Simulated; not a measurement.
# The network of 62SiO₂–21K₂O–18CaO (mol %) glass

A 62SiO₂–21K₂O–18CaO (mol %) glass at 2.53 g/cm³. The cell comes from a melt at 4000 K, run with the pair potential of Pedone and co-workers (2006) and cooled to 300 K at 10 K/ps; the structure is a snapshot at 300 K.

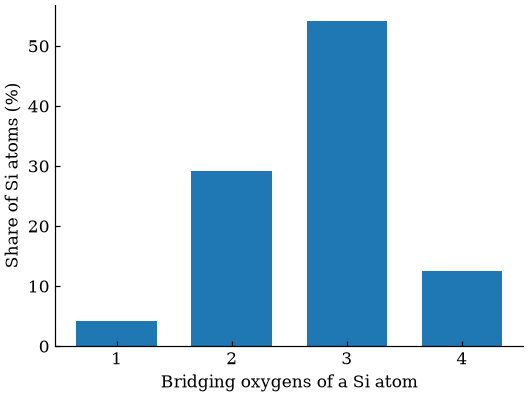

All 24 Si atoms have four oxygen neighbours. Bonds to K and Ca aren't counted here. An oxygen bridges where it is bound to two or more Si atoms: 33 of the 63 oxygens do, 30 hang on one such atom. On average a Si atom has 2.75 bridging oxygens. The composition alone fixes this mean: with 63 oxygens for 24 fourfold Si atoms and no oxygen left over, it has to be 8 − 2 × 63/24 = 2.75. The spread about it is the melt's doing. Neighbouring units (each a Si atom with its oxygens) share one corner each, never an edge.

Unless a measurement is named, the values are calculated.

Measured cost: 19 s on 8 threads of Arm Neoverse V2, shared host (SCF and DOS, PBE, K16Ca7Si24O63, 110 atoms, k-mesh 1×1×1, cutoff 420 eV).
